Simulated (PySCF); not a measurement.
## CH$_{8}$BNO$_{2}$Si: NMR shielding calculation

CH$_{8}$BNO$_{2}$Si, SMILES OB(O)CN[SiH3], computed with GIAO PBE0/pcSseg-1 NMR shielding, non-relativistic, gas phase (PySCF 2.14.0).

The geometry comes from this level: GFN2-xTB. Figures and captions count atoms from 1; the log counts them from 0 in places.

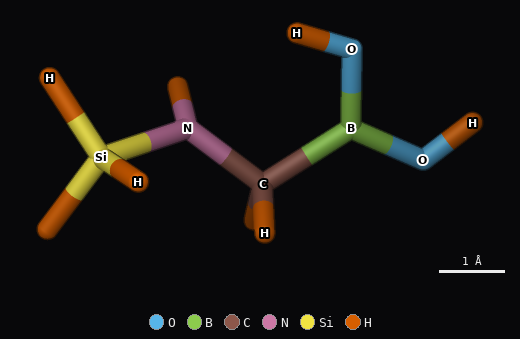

Figure 1. The structure (stick view, seen at a tilt).

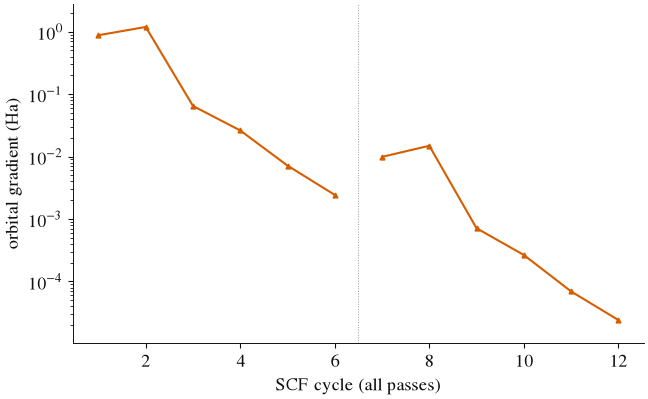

Figure 2. Convergence of the self-consistent field: orbital gradient against the SCF cycle. The dotted line marks the change from a coarse to the final integration grid. The first 6 cycles use a coarse grid, the final grid takes over at cycle 7, and the field converges after 12 cycles in all.

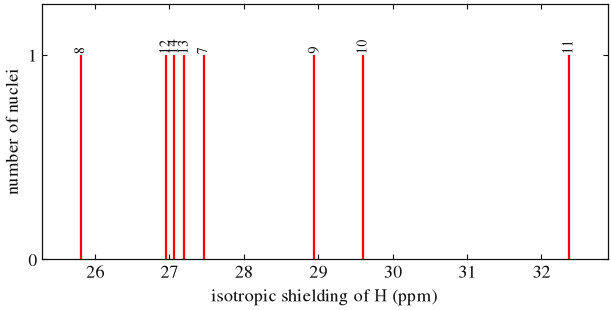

Figure 3. Isotropic shieldings of the hydrogen nuclei in this fixed geometry, labelled by atom number; shielding grows to the right, so chemical shift grows to the left. The least shielded is H8 (25.8 ppm), the most shielded H11 (32.4 ppm).

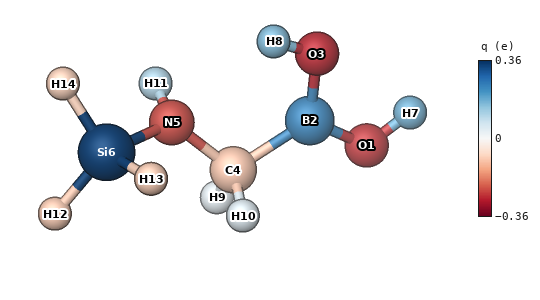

Figure 4. Hirshfeld charges, as the colour of each atom (ball-and-stick view, seen at a tilt; atoms are numbered from 1 in the order of the input). By element: O −0.27 to −0.26, B +0.24, C −0.10, N −0.24, Si +0.34 and H −0.09 to +0.18 e.

These pictures come from the run below.

The input
```
{"job": {"kind": "nmr", "xc": "PBE0", "basis": "pcSseg-1"}, "charge": 0, "multiplicity": 1}
O      2.754026    -0.675289     0.985170
B      1.724317    -0.114717     0.323887
O      1.961179     0.848360    -0.601980
C      0.215536    -0.582416     0.628576
N     -0.670135    -0.183990    -0.462566
Si    -2.258869     0.423398    -0.243542
H      3.611445    -0.320108     0.744658
H      1.158997     1.187143    -1.006761
H      0.147493    -1.659561     0.820304
H     -0.140425    -0.091498     1.536791
H     -0.466675    -0.706789    -1.300743
H     -3.243925    -0.504071     0.335313
H     -2.122460     1.573995     0.652849
H     -2.671182     0.805071    -1.594048
```

The first line tells a small driver script what to run in PySCF; the rest is the geometry in Å.

Launched with:
```bash
OMP_NUM_THREADS=1 python <driver script> task.json out
```

Output
```
coarse grid: 11992 points
cycle   1  E = -561.9267131696  dE =  6.404e-01  |g| = 8.783e-01  |ddm| = 3.206e+00
cycle   2  E = -561.8154281189  dE =  1.113e-01  |g| = 1.191e+00  |ddm| = 1.328e+00
cycle   3  E = -562.0663013297  dE = -2.509e-01  |g| = 6.465e-02  |ddm| = 7.969e-01
cycle   4  E = -562.0670489473  dE = -7.476e-04  |g| = 2.621e-02  |ddm| = 6.427e-02
cycle   5  E = -562.0672010935  dE = -1.521e-04  |g| = 7.170e-03  |ddm| = 2.448e-02
cycle   6  E = -562.0672103693  dE = -9.276e-06  |g| = 2.436e-03  |ddm| = 5.498e-03
final grid: 110728 points
cycle   7  E = -562.1170432883  dE = -2.967e-05  |g| = 9.902e-03  |ddm| = 2.058e-02
cycle   8  E = -562.1170202391  dE =  2.305e-05  |g| = 1.491e-02  |ddm| = 1.667e-02
cycle   9  E = -562.1170619497  dE = -4.171e-05  |g| = 7.129e-04  |ddm| = 1.010e-02
cycle  10  E = -562.1170620372  dE = -8.757e-08  |g| = 2.660e-04  |ddm| = 5.591e-04
cycle  11  E = -562.1170620501  dE = -1.286e-08  |g| = 6.943e-05  |ddm| = 1.774e-04
cycle  12  E = -562.1170620509  dE = -7.540e-10  |g| = 2.417e-05  |ddm| = 5.367e-05
converged SCF energy = -562.1170620509

GIAO shielding tensors (ppm)
atom      isotropic    diamagn.    paramagn.     s11        s22        s33       span
  0 O      225.921     383.572    -157.651    125.090    262.166    290.507    165.417
  1 B       70.541     194.908    -124.367     54.895     62.858     93.871     38.976
  2 O      208.366     390.520    -182.153     71.041    242.606    311.453    240.412
  3 C      153.077     250.453     -97.376    130.475    142.299    186.458     55.984
  4 N      255.735     324.120     -68.385    225.164    246.506    295.536     70.372
  5 Si     403.397     880.417    -477.020    352.929    378.460    478.802    125.873
  6 H       27.458      28.999      -1.540     21.395     23.063     37.917     16.521
  7 H       25.807      33.835      -8.028     17.942     26.082     33.396     15.454
  8 H       28.948      30.834      -1.886     23.368     28.331     35.144     11.776
  9 H       29.602      32.199      -2.597     25.112     29.254     34.440      9.327
 10 H       32.369      34.985      -2.616     23.373     30.967     42.767     19.395
 11 H       26.952      28.992      -2.040     23.205     24.863     32.787      9.582
 12 H       27.199      30.137      -2.938     23.347     26.289     31.961      8.613
 13 H       27.061      29.520      -2.459     23.449     25.372     32.360      8.911
```

Key numbers

```tsv
quantity	value
outcome	converged
total energy	−562.117062 hartree
HOMO	−6.85 eV
LUMO	0.40 eV
dipole moment	0.80 D
isotropic shielding, O	208.4 to 225.9 ppm
isotropic shielding, B	70.5 ppm
isotropic shielding, C	153.1 ppm
isotropic shielding, N	255.7 ppm
isotropic shielding, Si	403.4 ppm
hardware	1 CPU thread, shared host
wall time	15 s
peak memory	0.71 GiB
```

Hardware: one thread of Arm Neoverse V2. The machine was shared with other jobs.
